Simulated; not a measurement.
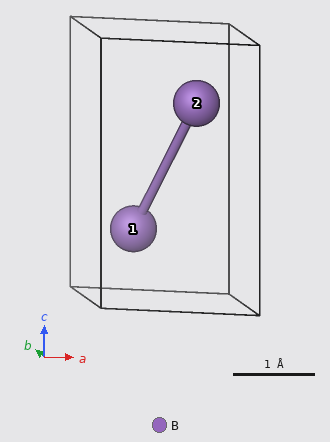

Fig. 1: The input geometry (ball-and-stick view of the cell of the calculation, seen slightly off an axis; atoms are numbered from 1 in the order of the input). An atom can appear more than once, as a periodic image.

# Geometry relaxation, with input and output: B (part 1 of 3)

B (P6₃/mmc, 2 atoms in the cell), computed with DFT, PBEsol, PAW with the program's default frozen-core files, scalar-relativistic, no spin polarisation.

The structure was built on a prototype by a generator; it need not be a known phase. It belongs to a series of runs on one base structure; here: cell relaxed at zero pressure. Figures and captions count atoms from 1; the log counts them from 0 in places.

Input file
```yaml
crystal:
  lattice:
    - [2.1003865828, 0.0, 0.0]
    - [-1.0501932914, 1.8189881384, 0.0]
    - [0.0, 0.0, 3.4026262641]
  atoms:
    - { symbol: B, position: [0.3333333333, 0.6666666667, 0.25] }
    - { symbol: B, position: [0.6666666667, 0.3333333333, 0.75] }
kpoints:
  mp_grid: { grid: [21, 21, 11] }
scf:
  occupations: { method: fermi_dirac, width: 0.08 }
hamiltonian:
  xc: pbesol
  pseudopotentials: { kind: paw }
output:
  forces: true
  stress: true
  write_density: true
  write_potential: true
  elf: true
  volumetric_format: npy
relax:
  f_tol: 0.005
  max_steps: 40
  cell: {}
```

Run as:
```bash
dft run input.yaml --threads 1 --pin off --max-ram 2048MiB --backend cpu --events-out ev --progress --plain --runs-dir out
```

What the program printed
```
Engine: dft, aarch64-unknown-linux-gnu
Pseudopotentials: kind: paw
Pseudopotential: B, paw, valence charge 3, recommended cutoff 420 eV (normal), B.paw
Functional definition: PBEsol
  exchange = pbesol_x
  correlation = pbesol_c
Crystal: 2 atoms, lattice volume = 13.000 Å³
Basis set: ecut = 420 eV, 251 PW (Γ), exchange–correlation on 30×30×48 points (8 copies of the dense FFT grid, shifted against one another)
Bands: 7, of which v1, the nominal top of the filled ones, is band 3 counted from 1 (2 counted from 0)
Symmetry: 24 space group operations
Space group: P63/mmc (ITA 194), of the structure as read, at distance tolerance 2.4e-5 Å
k-points: 288 of 4851
Non-local potential: B, projectors of the file, l = 0: 2, l = 1: 2, l = 2: 1
PAW form: soft (Blöchl's): semilocal exchange-correlation on the pseudo side does not see the compensation charge
PAW frozen core: B, regenerated for the run's functional, and the local potential with it (the file was generated under x = pbe(κ = 0.804, μ = 0.2195149727645171), c = pbe(β = 0.06672455060314922))
PAW one-centre angular grid: B, 110 points (default); XC on 64 Gauss nodes
Initial density: superposition of atomic densities (neutral atoms: chi_scale 0, normalization atom), corrected by the library's trained network
Initial wavefunctions: pseudopotential atomic-orbital guess
Functional: x = pbesol(κ = 0.804, μ = 0.12345679012345678), c = pbesol(β = 0.046)
SCF iter   1: F=—  HF=-302.301872 eV  |F-HF|=—  |Δ(HF+E_count)|=         —  Δρ=1.16e-2  dr2=1.15e-2  ethr=1.77e-3  ⟨swp⟩=4.6  Hψ=13850  notcnv=0
preconditioner: auto → none  [metal: Δε(μ)=0.037 eV  Ē_g=13.833 eV  σ=0.080 eV  W_gap=0.11  n_scr=2 (ndim 8)  ℏωp=25.2 eV  f_vac=0.000  D(μ)=0.43/eV (n_scr^D=2)  sad-step TF]
SCF iter   2: F=—  HF=-302.299312 eV  |F-HF|=—  |Δ(HF+E_count)|=   2.56e-3  Δρ=6.94e-3  dr2=4.18e-3  ethr=1.91e-4  ⟨swp⟩=1.0  Hψ=4321  notcnv=0
SCF iter   3: F=—  HF=-302.297828 eV  |F-HF|=—  |Δ(HF+E_count)|=   1.48e-3  Δρ=1.99e-4  dr2=1.15e-6  ethr=6.96e-5  ⟨swp⟩=1.1  Hψ=2078  notcnv=0
SCF iter   4: F=—  HF=-302.297835 eV  |F-HF|=—  |Δ(HF+E_count)|=   6.57e-6  Δρ=2.82e-5  dr2=4.76e-8  ethr=1.91e-8  ⟨swp⟩=2.0  Hψ=2802  notcnv=0
iter 5 did not close the SCF: its close was put off for the readings that it lacked (scf_convergence_deferred on its scf_iter line)
SCF iter   5: F=-302.297835 eV  HF=-302.297835 eV  |F-HF|=6.13e-11  |Δ(HF+E_count)|=   3.99e-9  Δρ=1.61e-6  dr2=1.96e-10  ethr=7.93e-10  ⟨swp⟩=1.9  Hψ=2621  notcnv=0
SCF iter   6: F=-302.297835 eV  HF=-302.297835 eV  |F-HF|=1.71e-13  |Δ(HF+E_count)|=  7.08e-11  Δρ=1.36e-7  dr2=7.84e-13  ethr=3.27e-12  ⟨swp⟩=3.2  Hψ=7443  notcnv=0
SCF 1 converged in 6 iterations: F = -302.297835 eV  dr2 = 7.84e-13
  greatest PAW one-centre occupation: 0.490 electrons in one spin orbital (limit 2), on the B atom at site 1 (counted from 0), in its partial waves of l = 0
relax step   1: F+E_penalty+E_count = -302.29783473 eV  Δ(F+E_penalty+E_count) = +0.000e0 eV  max|allowed force component| = 1.110e-16 eV/Å  Δτ_max = 0.0000 Å  P = -20.874 GPa  Ω = 13.000 Å³  (6 SCF iters, accepted)
Crystal: 2 atoms, lattice volume = 12.360 Å³
Basis set: ecut = 420 eV, 245 PW (Γ), exchange–correlation on 30×30×48 points (8 copies of the dense FFT grid, shifted against one another)
Initial density: handed on by an earlier stage of this run
Initial wavefunctions: those handed on with the density
iter 1 solved again at ethr=1.70e-5 eV; its pass at ethr=3.10e-3 eV (dr2=1.02e-3 eV) is discarded
SCF iter   1: F=—  HF=-302.378078 eV  |F-HF|=—  |Δ(HF+E_count)|=         —  Δρ=3.80e-3  dr2=1.03e-3  ethr=1.70e-5  ⟨swp⟩=1.0  Hψ=17498  notcnv=0
preconditioner: auto → none  [metal: Δε(μ)=0.069 eV  Ē_g=14.433 eV  σ=0.080 eV  W_gap=0.21  n_scr=2 (ndim 8)  ℏωp=25.9 eV  f_vac=0.000  D(μ)=0.39/eV (n_scr^D=2)]
SCF iter   2: F=—  HF=-302.377792 eV  |F-HF|=—  |Δ(HF+E_count)|=   2.86e-4  Δρ=1.70e-3  dr2=2.00e-4  ethr=1.70e-5  ⟨swp⟩=1.0  Hψ=2016  notcnv=0
SCF iter   3: F=—  HF=-302.377731 eV  |F-HF|=—  |Δ(HF+E_count)|=   6.04e-5  Δρ=5.22e-5  dr2=1.14e-7  ethr=3.33e-6  ⟨swp⟩=1.2  Hψ=2158  notcnv=0
iter 4 did not close the SCF: its close was put off for the readings that it lacked (scf_convergence_deferred on its scf_iter line)
SCF iter   4: F=-302.377731 eV  HF=-302.377731 eV  |F-HF|=3.25e-11  |Δ(HF+E_count)|=   1.24e-7  Δρ=2.26e-6  dr2=1.98e-10  ethr=1.90e-9  ⟨swp⟩=2.0  Hψ=2758  notcnv=0
iter 5 did not close the SCF: its close was put off for the readings that it lacked (scf_convergence_deferred on its scf_iter line)
SCF iter   5: F=-302.377731 eV  HF=-302.377731 eV  |F-HF|=2.27e-13  |Δ(HF+E_count)|=  2.06e-10  Δρ=2.01e-7  dr2=1.33e-12  ethr=3.31e-12  ⟨swp⟩=1.8  Hψ=2502  notcnv=0
SCF iter   6: F=-302.377731 eV  HF=-302.377731 eV  |F-HF|=5.68e-14  |Δ(HF+E_count)|=  2.27e-13  Δρ=8.92e-9  dr2=5.76e-15  ethr=1.00e-12  ⟨swp⟩=3.0  Hψ=6514  notcnv=0
SCF 2 converged in 6 iterations: F = -302.377731 eV  dr2 = 5.76e-15
  greatest PAW one-centre occupation: 0.494 electrons in one spin orbital (limit 2), on the B atom at site 1 (counted from 0), in its partial waves of l = 0
relax step   2: F+E_penalty+E_count = -302.37773102 eV  Δ(F+E_penalty+E_count) = -7.990e-2 eV  max|allowed force component| = 2.267e-16 eV/Å  Δτ_max = 0.0000 Å  P = -10.897 GPa  Ω = 12.360 Å³  energy of the carried Pulay correction = +1.053e-3 eV  (6 SCF iters, dr2 threshold 2.00e-7 eV, accepted)
[... from here on the SCF iterations and repeated set-up lines of each step are left out, up to the last step ...]
SCF 3 converged in 6 iterations: F = -302.468873 eV  dr2 = 1.66e-14
relax step   3: F+E_penalty+E_count = -302.46887259 eV  Δ(F+E_penalty+E_count) = -9.114e-2 eV  max|allowed force component| = 1.295e-16 eV/Å  Δτ_max = 0.0000 Å  P = +10.700 GPa  Ω = 11.397 Å³  energy of the carried Pulay correction = +2.766e-3 eV  (6 SCF iters, dr2 threshold 2.00e-7 eV, accepted)
SCF 4 converged in 6 iterations: F = -302.543784 eV  dr2 = 2.20e-13
relax step   4: F+E_penalty+E_count = -302.54378371 eV  Δ(F+E_penalty+E_count) = -7.491e-2 eV  max|allowed force component| = 2.128e-16 eV/Å  Δτ_max = 0.0000 Å  P = +31.596 GPa  Ω = 10.889 Å³  energy of the carried Pulay correction = +3.755e-3 eV  (6 SCF iters, dr2 threshold 2.00e-7 eV, accepted)
SCF 5 converged in 6 iterations: F = -302.666736 eV  dr2 = 4.18e-12
relax step   5: F+E_penalty+E_count = -302.66673572 eV  Δ(F+E_penalty+E_count) = -1.230e-1 eV  max|allowed force component| = 2.128e-16 eV/Å  Δτ_max = 0.0000 Å  P = +27.259 GPa  Ω = 11.170 Å³  energy of the carried Pulay correction = +3.266e-3 eV  (6 SCF iters, dr2 threshold 2.00e-7 eV, accepted)
SCF 6 converged in 6 iterations: F = -302.790014 eV  dr2 = 7.50e-15
relax step   6: F+E_penalty+E_count = -302.79001443 eV  Δ(F+E_penalty+E_count) = -1.233e-1 eV  max|allowed force component| = 1.480e-16 eV/Å  Δτ_max = 0.0000 Å  P = +14.076 GPa  Ω = 11.753 Å³  energy of the carried Pulay correction = +2.249e-3 eV  (6 SCF iters, dr2 threshold 2.00e-7 eV, accepted)
SCF 7 converged in 6 iterations: F = -302.879108 eV  dr2 = 1.17e-14
relax step   7: F+E_penalty+E_count = -302.87910837 eV  Δ(F+E_penalty+E_count) = -8.909e-2 eV  max|allowed force component| = 1.388e-16 eV/Å  Δτ_max = 0.0000 Å  P = +8.053 GPa  Ω = 12.145 Å³  energy of the carried Pulay correction = +1.609e-3 eV  (6 SCF iters, dr2 threshold 2.00e-7 eV, accepted)
SCF 8 converged in 6 iterations: F = -302.946367 eV  dr2 = 2.37e-13
relax step   8: F+E_penalty+E_count = -302.94636727 eV  Δ(F+E_penalty+E_count) = -6.726e-2 eV  max|allowed force component| = 1.365e-16 eV/Å  Δτ_max = 0.0000 Å  P = +6.634 GPa  Ω = 12.383 Å³  energy of the carried Pulay correction = +1.246e-3 eV  (6 SCF iters, dr2 threshold 2.00e-7 eV, accepted)
SCF 9 converged in 6 iterations: F = -302.999148 eV  dr2 = 1.05e-13
relax step   9: F+E_penalty+E_count = -302.99914814 eV  Δ(F+E_penalty+E_count) = -5.278e-2 eV  max|allowed force component| = 1.203e-16 eV/Å  Δτ_max = 0.0000 Å  P = +4.973 GPa  Ω = 12.647 Å³  energy of the carried Pulay correction = +8.523e-4 eV  (6 SCF iters, dr2 threshold 2.00e-7 eV, accepted)
SCF 10 converged in 6 iterations: F = -303.039283 eV  dr2 = 4.26e-15
relax step  10: F+E_penalty+E_count = -303.03928275 eV  Δ(F+E_penalty+E_count) = -4.013e-2 eV  max|allowed force component| = 7.633e-17 eV/Å  Δτ_max = 0.0000 Å  P = +1.528 GPa  Ω = 12.981 Å³  energy of the carried Pulay correction = +3.557e-4 eV  (6 SCF iters, dr2 threshold 2.00e-7 eV, accepted)
SCF 11 converged in 6 iterations: F = -303.089555 eV  dr2 = 5.03e-14
relax step  11: F+E_penalty+E_count = -303.08955456 eV  Δ(F+E_penalty+E_count) = -5.027e-2 eV  max|allowed force component| = 1.237e-16 eV/Å  Δτ_max = 0.0000 Å  P = +1.656 GPa  Ω = 13.109 Å³  energy of the carried Pulay correction = +1.981e-4 eV  (6 SCF iters, dr2 threshold 2.00e-7 eV, accepted)
SCF 12 converged in 6 iterations: F = -303.160071 eV  dr2 = 3.26e-13
relax step  12: F+E_penalty+E_count = -303.16007064 eV  Δ(F+E_penalty+E_count) = -7.052e-2 eV  max|allowed force component| = 4.048e-17 eV/Å  Δτ_max = 0.0000 Å  P = +3.696 GPa  Ω = 13.173 Å³  energy of the carried Pulay correction = +1.439e-4 eV  (6 SCF iters, dr2 threshold 2.00e-7 eV, accepted)
SCF 13 converged in 6 iterations: F = -303.234807 eV  dr2 = 4.27e-14
relax step  13: F+E_penalty+E_count = -303.23480677 eV  Δ(F+E_penalty+E_count) = -7.474e-2 eV  max|allowed force component| = 1.301e-17 eV/Å  Δτ_max = 0.0000 Å  P = +4.427 GPa  Ω = 13.257 Å³  energy of the carried Pulay correction = +5.966e-5 eV  (6 SCF iters, dr2 threshold 2.00e-7 eV, accepted)
SCF 14 converged in 6 iterations: F = -303.279589 eV  dr2 = 9.56e-14
relax step  14: F+E_penalty+E_count = -303.27958911 eV  Δ(F+E_penalty+E_count) = -4.478e-2 eV  max|allowed force component| = 8.674e-19 eV/Å  Δτ_max = 0.0000 Å  P = +8.263 GPa  Ω = 13.319 Å³  energy of the carried Pulay correction = +1.198e-5 eV  (6 SCF iters, dr2 threshold 2.00e-7 eV, accepted)
SCF 15 converged in 6 iterations: F = -303.293730 eV  dr2 = 4.39e-12
relax step  15: F+E_penalty+E_count = -303.29373013 eV  Δ(F+E_penalty+E_count) = -1.414e-2 eV  max|allowed force component| = 3.614e-18 eV/Å  Δτ_max = 0.0000 Å  P = -4.269 GPa  Ω = 14.069 Å³  energy of the carried Pulay correction = -1.078e-3 eV  (6 SCF iters, dr2 threshold 2.00e-7 eV, accepted)
SCF 16 converged in 6 iterations: F = -303.297886 eV  dr2 = 2.33e-13
relax step  16: F+E_penalty+E_count = -303.29788601 eV  Δ(F+E_penalty+E_count) = -4.156e-3 eV  max|allowed force component| = 8.674e-19 eV/Å  Δτ_max = 0.0000 Å  P = +0.308 GPa  Ω = 13.891 Å³  energy of the carried Pulay correction = -8.070e-4 eV  (6 SCF iters, dr2 threshold 2.00e-7 eV, accepted)
SCF 17 converged in 6 iterations: F = -303.297940 eV  dr2 = 4.69e-15
relax step  17: F+E_penalty+E_count = -303.29794042 eV  Δ(F+E_penalty+E_count) = -5.441e-5 eV  max|allowed force component| = 1.156e-18 eV/Å  Δτ_max = 0.0000 Å  P = -0.004 GPa  Ω = 13.897 Å³  energy of the carried Pulay correction = -8.175e-4 eV  (6 SCF iters, dr2 threshold 2.00e-7 eV, accepted)
SCF 18 converged in 6 iterations: F = -303.297948 eV  dr2 = 4.58e-14
relax step  18: F+E_penalty+E_count = -303.29794813 eV  Δ(F+E_penalty+E_count) = -7.710e-6 eV  max|allowed force component| = 0.000e0 eV/Å  Δτ_max = 0.0000 Å  P = -0.001 GPa  Ω = 13.893 Å³  energy of the carried Pulay correction = -8.130e-4 eV  (6 SCF iters, accepted)
SCF 19 converged in 6 iterations: F = -303.618994 eV  dr2 = 7.65e-14
relax step  19: F+E_penalty+E_count = -303.61899417 eV  Δ(F+E_penalty+E_count) = -3.210e-1 eV  max|allowed force component| = 8.674e-19 eV/Å  Δτ_max = 0.0000 Å  P = +8.211 GPa  Ω = 13.893 Å³  stress off target by 3.03e1 GPa  SCF on the basis re-selected at this cell (its energy is not comparable with the rows above)  (6 SCF iters)
SCF 20 converged in 6 iterations: F = -303.689489 eV  dr2 = 2.21e-13
relax step  20: F+E_penalty+E_count = -303.68948927 eV  Δ(F+E_penalty+E_count) = -7.050e-2 eV  max|allowed force component| = 5.782e-19 eV/Å  Δτ_max = 0.0000 Å  P = +7.993 GPa  Ω = 14.209 Å³  energy of the carried Pulay correction = -7.948e-4 eV  (6 SCF iters, dr2 threshold 2.00e-7 eV, accepted)
SCF 21 converged in 6 iterations: F = -303.740800 eV  dr2 = 1.42e-12
relax step  21: F+E_penalty+E_count = -303.74079983 eV  Δ(F+E_penalty+E_count) = -5.131e-2 eV  max|allowed force component| = 2.313e-18 eV/Å  Δτ_max = 0.0000 Å  P = +5.466 GPa  Ω = 14.647 Å³  energy of the carried Pulay correction = -2.167e-3 eV  (6 SCF iters, dr2 threshold 2.00e-7 eV, accepted)
SCF 22 converged in 6 iterations: F = -303.776213 eV  dr2 = 1.69e-12
relax step  22: F+E_penalty+E_count = -303.77621313 eV  Δ(F+E_penalty+E_count) = -3.541e-2 eV  max|allowed force component| = 2.891e-19 eV/Å  Δτ_max = 0.0000 Å  P = +3.721 GPa  Ω = 15.079 Å³  energy of the carried Pulay correction = -3.796e-3 eV  (6 SCF iters, dr2 threshold 2.00e-7 eV, accepted)
SCF 23 converged in 6 iterations: F = -303.801640 eV  dr2 = 1.01e-12
relax step  23: F+E_penalty+E_count = -303.80163963 eV  Δ(F+E_penalty+E_count) = -2.543e-2 eV  max|allowed force component| = 5.421e-20 eV/Å  Δτ_max = 0.0000 Å  P = +2.797 GPa  Ω = 15.490 Å³  energy of the carried Pulay correction = -5.625e-3 eV  (6 SCF iters, dr2 threshold 2.00e-7 eV, accepted)
SCF 24 converged in 6 iterations: F = -303.817487 eV  dr2 = 1.37e-12
relax step  24: F+E_penalty+E_count = -303.81748725 eV  Δ(F+E_penalty+E_count) = -1.585e-2 eV  max|allowed force component| = 7.228e-19 eV/Å  Δτ_max = 0.0000 Å  P = +1.882 GPa  Ω = 15.913 Å³  energy of the carried Pulay correction = -7.834e-3 eV  (6 SCF iters, dr2 threshold 2.00e-7 eV, accepted)
SCF 25 converged in 6 iterations: F = -303.824411 eV  dr2 = 1.66e-12
relax step  25: F+E_penalty+E_count = -303.82441078 eV  Δ(F+E_penalty+E_count) = -6.924e-3 eV  max|allowed force component| = 3.072e-19 eV/Å  Δτ_max = 0.0000 Å  P = +0.432 GPa  Ω = 16.373 Å³  energy of the carried Pulay correction = -1.033e-2 eV  (6 SCF iters, dr2 threshold 2.00e-7 eV, accepted)
SCF 26 converged in 6 iterations: F = -303.825155 eV  dr2 = 5.51e-13
relax step  26: F+E_penalty+E_count = -303.82515488 eV  Δ(F+E_penalty+E_count) = -7.441e-4 eV  max|allowed force component| = 7.228e-20 eV/Å  Δτ_max = 0.0000 Å  P = -0.105 GPa  Ω = 16.663 Å³  energy of the carried Pulay correction = -1.183e-2 eV  (6 SCF iters, dr2 threshold 2.00e-7 eV, accepted)
SCF 27 converged in 6 iterations: F = -303.825039 eV  dr2 = 1.67e-14
relax step  27: F+E_penalty+E_count = -303.82503942 eV  Δ(F+E_penalty+E_count) = +1.155e-4 eV  max|allowed force component| = 7.228e-20 eV/Å  Δτ_max = 0.0000 Å  P = +0.592 GPa  Ω = 16.703 Å³  energy of the carried Pulay correction = -1.202e-2 eV  (6 SCF iters, dr2 threshold 2.00e-7 eV, accepted)
SCF 28 converged in 6 iterations: F = -303.824934 eV  dr2 = 4.36e-15
relax step  28: F+E_penalty+E_count = -303.82493421 eV  Δ(F+E_penalty+E_count) = +1.052e-4 eV  max|allowed force component| = 1.807e-20 eV/Å  Δτ_max = 0.0000 Å  P = +0.015 GPa  Ω = 16.739 Å³  energy of the carried Pulay correction = -1.221e-2 eV  (6 SCF iters, dr2 threshold 2.00e-7 eV, accepted)
SCF 29 converged in 6 iterations: F = -303.854149 eV  dr2 = 1.35e-14
relax step  29: F+E_penalty+E_count = -303.85414892 eV  Δ(F+E_penalty+E_count) = -2.921e-2 eV  max|allowed force component| = 2.711e-20 eV/Å  Δτ_max = 0.0000 Å  P = +0.809 GPa  Ω = 16.739 Å³  stress off target by 2.78e0 GPa  SCF on the basis re-selected at this cell (its energy is not comparable with the rows above)  (6 SCF iters)
SCF 30 converged in 6 iterations: F = -303.858745 eV  dr2 = 4.62e-13
```

Time and hardware: the run behind this (2 atoms in its input) took 81 s (wall time) on one thread of Arm Neoverse V1, with a peak memory of 0.32 GiB. The host was shared with other jobs. The program was a development build.
